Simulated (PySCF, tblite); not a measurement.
# C₈H₆OS: vibronic structure

Aim: compute the vibronic structure of C₈H₆OS (`Oc1scc2ccccc12`).

Computed with tblite 0.8.0 and PySCF 2.14.0 and routines of our own; the level stands in each step. Atoms count from 0.

### Step 1. The starting structure

16 atoms, charge 0, multiplicity 1; geometry from: force field or distance geometry start.

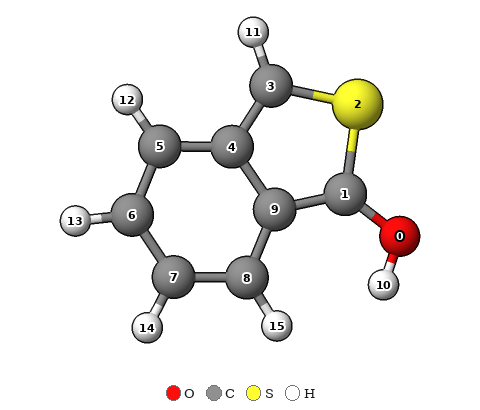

The starting geometry (oxygen red, carbon grey, sulfur yellow, hydrogen white).

### Step 2. Optimising the geometry with GFN2-xTB

What the job is given:

```
{"job": {"kind": "relax", "xc": "GFN2-xTB", "basis": "xTB"}, "charge": 0, "multiplicity": 1}
O     -2.865000     1.244400    -0.219300
C     -1.557500     1.260400    -0.052200
S     -0.766700     2.758700     0.261100
C      0.779000     2.054400     0.361200
C      0.711400     0.688600     0.190500
C      1.835400    -0.129300     0.222300
C      1.511800    -1.479700     0.000200
C      0.185800    -1.948300    -0.229600
C     -0.954400    -1.120300    -0.273900
C     -0.637200     0.225700    -0.051300
H     -3.146000     0.327200    -0.376000
H      1.641400     2.661600     0.566900
H      2.848000     0.208900     0.413000
H      2.321500    -2.218200     0.011600
H      0.036700    -3.014600    -0.390600
H     -1.951700    -1.510500    -0.445400
```

Started as:

```console
$ OMP_NUM_THREADS=1 python excited_run.py task.json out
```

The driver reads the jobs from task.json and runs them one after another.

The log of the run:

```text
step      E/eV     max force
  0    -747.17745    3.126
  1    -747.38046    1.067
  2    -747.43868    0.697
  3    -747.50161    0.554
  4    -747.52552    0.423
  5    -747.54158    0.208
  6    -747.54467    0.146
  7    -747.54606    0.129
  8    -747.54727    0.101
  9    -747.54811    0.081
 10    -747.54855    0.074
 11    -747.54899    0.062
 12    -747.54944    0.058
 13    -747.54971    0.041
 14    -747.54978    0.020
 15    -747.54981    0.018
 16    -747.54985    0.019
 17    -747.54988    0.020
 18    -747.54990    0.011
 19    -747.54991    0.005
```

Hardware: 1 thread of Arm Neoverse V1, shared host.

Relaxation path:

| step | energy from step 0 (eV) | largest force (eV/Å) |
| --- | --- | --- |
| 0 | 0.0000 | 3.1261 |
| 1 | -0.2030 | 1.0666 |
| 2 | -0.2612 | 0.6965 |
| 3 | -0.3242 | 0.5538 |
| 4 | -0.3481 | 0.4230 |
| 5 | -0.3641 | 0.2076 |
| 6 | -0.3672 | 0.1463 |
| 7 | -0.3686 | 0.1289 |
| 8 | -0.3698 | 0.1010 |
| 9 | -0.3707 | 0.0807 |
| 10 | -0.3711 | 0.0742 |
| 11 | -0.3715 | 0.0621 |
| 12 | -0.3720 | 0.0577 |
| 13 | -0.3723 | 0.0414 |
| 14 | -0.3723 | 0.0195 |
| 15 | -0.3724 | 0.0181 |
| 16 | -0.3724 | 0.0194 |
| 17 | -0.3724 | 0.0205 |
| 18 | -0.3724 | 0.0114 |
| 19 | -0.3725 | 0.0052 |

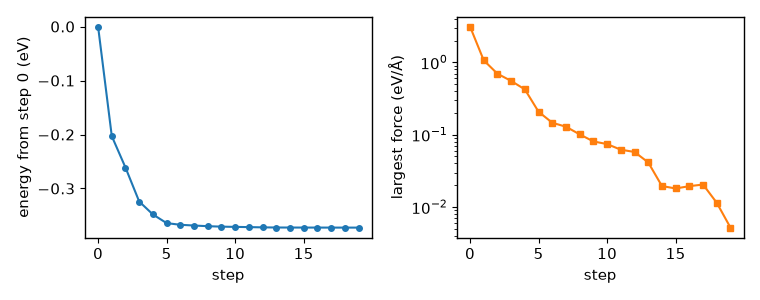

Energy and force, step by step.

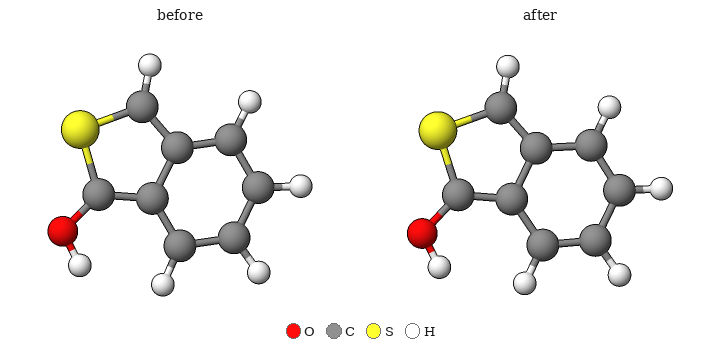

Before and after, at one scale.

Close pairs (by a distance rule), those that changed most:

```csv
bond,before (Å),after (Å),change (Å)
C7–C8,1.410,1.359,-0.051
C5–C6,1.406,1.358,-0.048
O0–C1,1.318,1.355,+0.037
C4–C5,1.390,1.419,+0.028
S2–C3,1.702,1.719,+0.018
C8–C9,1.401,1.418,+0.018
C6–H13,1.096,1.080,-0.016
C7–H14,1.089,1.080,-0.009
```

The final coordinates are the input of the step that follows.

### Step 3. Vibrational analysis with GFN2-xTB

What the job is given:

```
{"job": {"kind": "ir", "xc": "GFN2-xTB", "basis": "xTB"}, "charge": 0, "multiplicity": 1}
O     -2.882669     1.247391    -0.222041
C     -1.541338     1.292095    -0.036556
S     -0.796207     2.812798     0.259364
C      0.759456     2.089678     0.373154
C      0.710954     0.731479     0.190194
C      1.777300    -0.204405     0.208888
C      1.515765    -1.520969     0.000084
C      0.196290    -1.985317    -0.234171
C     -0.856754    -1.126898    -0.259222
C     -0.628470     0.256993    -0.049301
H     -3.153462     0.334257    -0.376227
H      1.614059     2.704646     0.566199
H      2.780812     0.150230     0.388913
H      2.319486    -2.242149     0.009935
H      0.038236    -3.041449    -0.393605
H     -1.861056    -1.489435    -0.437018
```

The log of the run:

```text
mode    cm-1     km/mol
  1     143.1      0.24
  2     162.7      0.01
  3     246.7      2.81
  4     272.9     95.40
  5     279.5     39.05
  6     384.4      1.49
  7     408.2     15.65
  8     460.1     15.81
  9     463.8      0.74
 10     503.7      1.03
 11     510.7      6.10
 12     572.8      0.82
 13     657.2     11.17
 14     691.3      8.81
 15     692.0      0.54
 16     759.2     27.25
 17     841.0      5.01
 18     858.3      0.10
 19     880.8     20.37
 20     899.8     19.77
 21     901.2      0.01
 22     918.3      0.01
 23    1052.5      0.14
 24    1098.4    134.29
 25    1120.4      1.75
 26    1164.8     40.95
 27    1183.3     39.89
 28    1221.9     62.36
 29    1247.1     18.35
 30    1341.0      9.10
 31    1366.8     46.50
 32    1432.3     30.48
 33    1468.5    107.02
 34    1531.4      5.17
 35    1546.3    155.26
 36    1613.2     10.10
 37    3044.9     43.12
 38    3078.9      5.18
 39    3087.4     63.14
 40    3096.0     65.75
 41    3175.4      2.10
 42    3507.7     25.13
```

The strongest bands and the atoms that carry them (share of the mass-weighted mode):

| cm⁻¹ | km/mol | atoms |
| --- | --- | --- |
| 273 | 95.4 | H10 76 %, C1 11 % |
| 1098 | 134.3 | C9 22 %, O0 18 %, H11 13 %, C1 11 % |
| 1222 | 62.4 | H10 29 %, H15 29 %, H12 12 % |
| 1367 | 46.5 | C4 28 %, H15 15 %, C7 14 % |
| 1468 | 107.0 | C4 19 %, C8 14 %, C5 14 %, C1 14 % |
| 1546 | 155.3 | C9 33 %, C1 30 %, C7 20 % |
| 3087 | 63.1 | H14 51 %, H12 40 % |
| 3096 | 65.8 | H13 37 %, H12 30 %, H14 24 % |

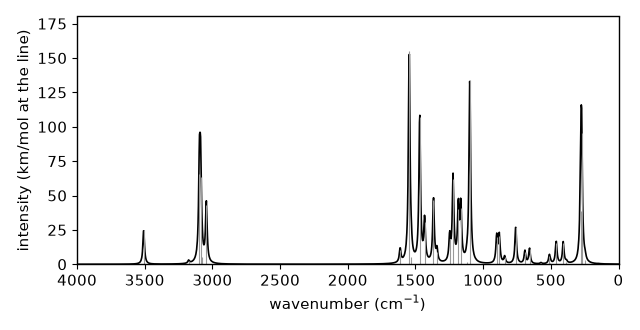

The infrared spectrum from these modes, unscaled. Lines are broadened to a width of 14 cm⁻¹ (Lorentzian).

### Step 4. Vibronic structure: TDDFT PBE0/def2-SVP

Settings changed since step 3:

```diff
@@ -1,2 +1,2 @@
-{"job": {"kind": "ir", "xc": "GFN2-xTB", "basis": "xTB"}, "charge": 0, "multiplicity": 1}
+{"job": {"kind": "vib", "xc": "PBE0", "basis": "def2-SVP", "tda": false}, "charge": 0, "multiplicity": 1}
 O     -2.882669     1.247391    -0.222041
```

Method: TDDFT PBE0/def2-SVP vertical-gradient vibronic structure (displaced harmonic oscillators, Condon), gas phase.

The log of the run:

```text
final grid: 67768 points
cycle   1  E = -780.7878013652  dE =  2.096e+00  |g| = 6.216e-01  |ddm| = 5.246e+00
cycle   2  E = -780.7048946361  dE =  8.291e-02  |g| = 8.715e-01  |ddm| = 1.658e+00
cycle   3  E = -780.8701314286  dE = -1.652e-01  |g| = 1.308e-01  |ddm| = 1.043e+00
cycle   4  E = -780.8735942560  dE = -3.463e-03  |g| = 7.213e-02  |ddm| = 2.428e-01
cycle   5  E = -780.8749136553  dE = -1.319e-03  |g| = 2.073e-02  |ddm| = 1.113e-01
cycle   6  E = -780.8750220051  dE = -1.083e-04  |g| = 7.377e-03  |ddm| = 3.428e-02
cycle   7  E = -780.8750364379  dE = -1.443e-05  |g| = 2.105e-03  |ddm| = 1.039e-02
cycle   8  E = -780.8750375971  dE = -1.159e-06  |g| = 4.069e-04  |ddm| = 2.798e-03
cycle   9  E = -780.8750376347  dE = -3.756e-08  |g| = 1.866e-04  |ddm| = 6.114e-04
cycle  10  E = -780.8750376441  dE = -9.433e-09  |g| = 5.468e-05  |ddm| = 2.804e-04
cycle  11  E = -780.8750376448  dE = -6.494e-10  |g| = 2.732e-05  |ddm| = 1.015e-04
converged SCF energy = -780.8750376448

Singlet excitations (eV, f): 3.454 (0.0756)  4.823 (0.0299)  5.203 (0.0000)  5.379 (0.0000)  5.490 (0.0398)  5.980 (0.1170)

State S1  3.4537 eV  f = 0.07564  H->L 0.97
  relaxed dipole 1.258 D, largest gradient of the excitation energy 0.0608 Eh/bohr
  mode    cm-1        S   lambda/meV  Raman
   33   1468.5    0.7338     133.6   1.000
    9    463.8    1.4229      81.8   0.193
   12    572.8    0.3655      26.0   0.076
   34   1531.4    0.0918      17.4   0.136
   31   1366.8    0.1027      17.4   0.121
   35   1546.3    0.0705      13.5   0.107
   32   1432.3    0.0569      10.1   0.074
   20    899.8    0.0654       7.3   0.033
   30   1341.0    0.0346       5.7   0.039
   26   1164.8    0.0316       4.6   0.027
   10    503.7    0.0462       2.9   0.007
   17    841.0    0.0218       2.3   0.010
  reorganisation energy 0.3330 eV, total S 3.155, 0-0 3.1206 eV
  absorption maximum 3.363 eV, width 0.450 eV

State S5  5.4903 eV  f = 0.03984  H-2->L 0.45, H->L+3 0.44, H->L+1 0.09
  relaxed dipole 2.609 D, largest gradient of the excitation energy 0.0519 Eh/bohr
  mode    cm-1        S   lambda/meV  Raman
   33   1468.5    0.7479     136.2   1.000
    9    463.8    0.8953      51.5   0.119
   34   1531.4    0.1350      25.6   0.196
   35   1546.3    0.0716      13.7   0.106
   26   1164.8    0.0743      10.7   0.063
   14    691.3    0.1221      10.5   0.036
   32   1432.3    0.0349       6.2   0.044
   24   1098.4    0.0353       4.8   0.026
   27   1183.3    0.0282       4.1   0.025
   29   1247.1    0.0246       3.8   0.024
   10    503.7    0.0491       3.1   0.008
   36   1613.2    0.0099       2.0   0.016
  reorganisation energy 0.2786 eV, total S 2.276, 0-0 5.2117 eV
  absorption maximum 5.396 eV, width 0.448 eV

State S6  5.9796 eV  f = 0.11702  H-2->L 0.46, H->L+1 0.23, H->L+3 0.18
  relaxed dipole 1.525 D, largest gradient of the excitation energy 0.0386 Eh/bohr
  mode    cm-1        S   lambda/meV  Raman
   33   1468.5    0.4002      72.9   1.000
    9    463.8    1.0254      59.0   0.256
   35   1546.3    0.0601      11.5   0.166
   32   1432.3    0.0488       8.7   0.116
   30   1341.0    0.0440       7.3   0.092
   14    691.3    0.0838       7.2   0.046
   12    572.8    0.0547       3.9   0.021
   31   1366.8    0.0212       3.6   0.046
   20    899.8    0.0314       3.5   0.029
   26   1164.8    0.0234       3.4   0.037
   27   1183.3    0.0224       3.3   0.036
   36   1613.2    0.0148       3.0   0.045
  reorganisation energy 0.2000 eV, total S 1.939, 0-0 5.7796 eV
  absorption maximum 5.838 eV, width 0.278 eV

State T1  2.0628 eV  f = 0.00000  H->L 0.96
  relaxed dipole 1.143 D, largest gradient of the excitation energy 0.0662 Eh/bohr
  mode    cm-1        S   lambda/meV  Raman
   33   1468.5    0.9459     172.2   1.000
    9    463.8    1.3964      80.3   0.147
   31   1366.8    0.1401      23.7   0.128
   32   1432.3    0.1190      21.1   0.120
   20    899.8    0.1486      16.6   0.059
   35   1546.3    0.0647      12.4   0.076
   30   1341.0    0.0690      11.5   0.061
   34   1531.4    0.0581      11.0   0.067
   26   1164.8    0.0575       8.3   0.038
   12    572.8    0.0984       7.0   0.016
   25   1120.4    0.0306       4.3   0.019
   23   1052.5    0.0243       3.2   0.013
  reorganisation energy 0.3823 eV, total S 3.243, 0-0 1.6804 eV
  absorption maximum 1.918 eV, width 0.558 eV
```

Wall time 65 s (1 thread of Arm Neoverse V1, shared host); peak memory 0.97 GiB.

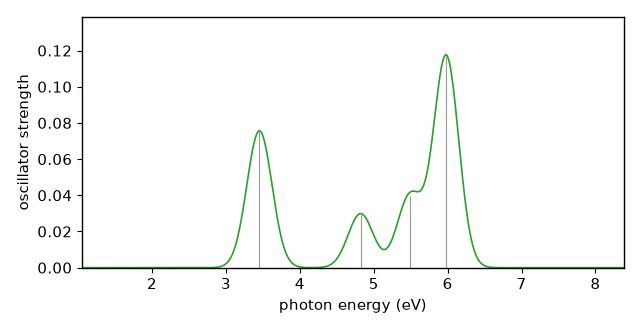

Absorption lines of the singlets. Lines are broadened to a width of 0.40 eV (Gaussian).

### Step 5. Vibronic structure: TDDFT LC-wPBE/3-21G

Settings changed since step 4:

```diff
@@ -1,2 +1,2 @@
-{"job": {"kind": "vib", "xc": "PBE0", "basis": "def2-SVP", "tda": false}, "charge": 0, "multiplicity": 1}
+{"job": {"kind": "vib", "xc": "LC-wPBE", "basis": "3-21G", "tda": false, "fwhm_ev": 0.15, "nbright": 1}, "charge": 0, "multiplicity": 1}
 O     -2.882669     1.247391    -0.222041
```

With the program's defaults for keys left out, this is: TDDFT LC-wPBE/3-21G vertical-gradient vibronic structure (displaced harmonic oscillators, Condon), gas phase.

The log of the run:

```text
final grid: 67768 points
cycle   1  E = -777.2224450312  dE =  2.568e+00  |g| = 6.083e-01  |ddm| = 4.890e+00
cycle   2  E = -777.2589926829  dE = -3.655e-02  |g| = 5.710e-01  |ddm| = 1.754e+00
cycle   3  E = -777.3197661413  dE = -6.077e-02  |g| = 5.536e-02  |ddm| = 7.309e-01
cycle   4  E = -777.3207712481  dE = -1.005e-03  |g| = 2.528e-02  |ddm| = 1.352e-01
cycle   5  E = -777.3209557871  dE = -1.845e-04  |g| = 6.330e-03  |ddm| = 3.907e-02
cycle   6  E = -777.3209900092  dE = -3.422e-05  |g| = 2.481e-03  |ddm| = 1.759e-02
cycle   7  E = -777.3209975409  dE = -7.532e-06  |g| = 1.340e-03  |ddm| = 7.843e-03
cycle   8  E = -777.3209998714  dE = -2.330e-06  |g| = 4.739e-04  |ddm| = 5.167e-03
cycle   9  E = -777.3210000528  dE = -1.814e-07  |g| = 2.119e-04  |ddm| = 1.892e-03
cycle  10  E = -777.3210000759  dE = -2.317e-08  |g| = 5.310e-05  |ddm| = 4.964e-04
cycle  11  E = -777.3210000779  dE = -2.015e-09  |g| = 2.126e-05  |ddm| = 2.027e-04
cycle  12  E = -777.3210000782  dE = -2.342e-10  |g| = 7.635e-06  |ddm| = 5.132e-05
converged SCF energy = -777.3210000782

Singlet excitations (eV, f): 4.001 (0.1311)  5.422 (0.0893)  6.006 (0.0000)  6.464 (0.0447)  6.752 (0.3448)  6.954 (0.6758)

State S1  4.0008 eV  f = 0.13106  H->L 0.98
  relaxed dipole 1.045 D, largest gradient of the excitation energy 0.0763 Eh/bohr
  mode    cm-1        S   lambda/meV  Raman
   33   1468.5    1.1305     205.8   1.000
    9    463.8    1.2354      71.0   0.109
   31   1366.8    0.2859      48.4   0.219
   32   1432.3    0.2197      39.0   0.185
   34   1531.4    0.1114      21.2   0.107
   12    572.8    0.2034      14.4   0.027
   30   1341.0    0.0760      12.6   0.056
   20    899.8    0.1062      11.8   0.035
   35   1546.3    0.0511       9.8   0.050
   25   1120.4    0.0402       5.6   0.021
   26   1164.8    0.0383       5.5   0.021
   23   1052.5    0.0347       4.5   0.016
  reorganisation energy 0.4591 eV, total S 3.642, 0-0 3.5417 eV
  absorption maximum 3.942 eV, width 0.644 eV

State S6  6.9543 eV  f = 0.67577  H->L+2 0.39, H->L+1 0.28, H-1->L 0.15
  relaxed dipole 0.870 D, largest gradient of the excitation energy 0.0566 Eh/bohr
  mode    cm-1        S   lambda/meV  Raman
   33   1468.5    0.7903     143.9   1.000
    9    463.8    0.3522      20.2   0.044
   35   1546.3    0.0799      15.3   0.112
    4    272.9    0.3425      11.6   0.015
   31   1366.8    0.0674      11.4   0.074
   32   1432.3    0.0642      11.4   0.077
   24   1098.4    0.0521       7.1   0.037
   34   1531.4    0.0357       6.8   0.049
   10    503.7    0.1052       6.6   0.016
   26   1164.8    0.0430       6.2   0.034
   14    691.3    0.0642       5.5   0.018
   23   1052.5    0.0415       5.4   0.027
  reorganisation energy 0.2709 eV, total S 2.302, 0-0 6.6834 eV
  absorption maximum 6.889 eV, width 0.494 eV

State T1  2.0964 eV  f = 0.00000  H->L 0.91
  relaxed dipole 2.056 D, largest gradient of the excitation energy 0.0773 Eh/bohr
  mode    cm-1        S   lambda/meV  Raman
   33   1468.5    1.4790     269.3   1.000
    9    463.8    1.1352      65.3   0.077
   31   1366.8    0.2198      37.3   0.129
   32   1432.3    0.1695      30.1   0.109
   30   1341.0    0.1238      20.6   0.070
   20    899.8    0.1542      17.2   0.039
   26   1164.8    0.0823      11.9   0.035
   34   1531.4    0.0533      10.1   0.039
   35   1546.3    0.0495       9.5   0.037
   25   1120.4    0.0419       5.8   0.016
   23   1052.5    0.0395       5.2   0.014
   24   1098.4    0.0280       3.8   0.011
  reorganisation energy 0.4995 eV, total S 3.708, 0-0 1.5969 eV
  absorption maximum 2.025 eV, width 0.694 eV
```

Wall time 42 s (1 thread of Arm Neoverse V1, shared host); peak memory 0.76 GiB.

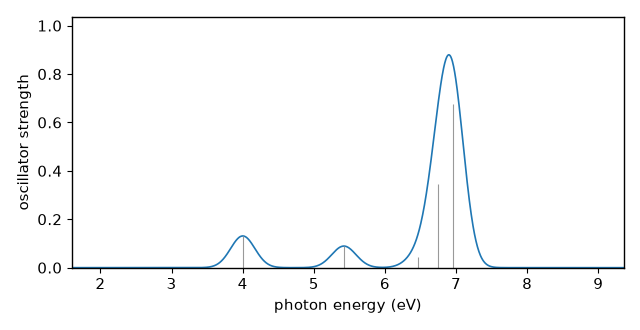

Absorption lines of the singlets. Lines are broadened to a width of 0.40 eV (Gaussian).

### Step 6. Summary of results

| quantity | value |
| --- | --- |
| strongest single infrared mode (GFN2-xTB) | 1546 cm⁻¹, 155 km/mol |
| zero-point energy (GFN2-xTB) | 71.3 kcal/mol |
| S1: vertical, reorganisation, 0-0, total S (step 4, TDDFT PBE0/def2-SVP, modes from GFN2-xTB) | 3.45, 0.33, 3.12 eV; 3.2 |
| S5: vertical, reorganisation, 0-0, total S (step 4, TDDFT PBE0/def2-SVP, modes from GFN2-xTB) | 5.49, 0.28, 5.21 eV; 2.3 |
| S6: vertical, reorganisation, 0-0, total S (step 4, TDDFT PBE0/def2-SVP, modes from GFN2-xTB) | 5.98, 0.20, 5.78 eV; 1.9 |
| S1: vertical, reorganisation, 0-0, total S (step 5, TDDFT LC-wPBE/3-21G, modes from GFN2-xTB) | 4.00, 0.46, 3.54 eV; 3.6 |
| S6: vertical, reorganisation, 0-0, total S (step 5, TDDFT LC-wPBE/3-21G, modes from GFN2-xTB) | 6.95, 0.27, 6.68 eV; 2.3 |
| T1: vertical, reorganisation, 0-0, total S (step 5, TDA LC-wPBE/3-21G, modes from GFN2-xTB) | 2.10, 0.50, 1.60 eV; 3.7 |

In words: All 42 modes are real, so the xTB geometry is a minimum. The strongest single mode, at 1546 cm⁻¹, is carried by C9, C1, C7. Unscaled tight-binding wavenumbers are off by several per cent, some by more. Its intensities can rank the bands wrongly. The vibronic model keeps the ground-state modes (from xTB) and shifts them along the gradient alone, so it can miss much of the relaxation that a full optimisation finds.
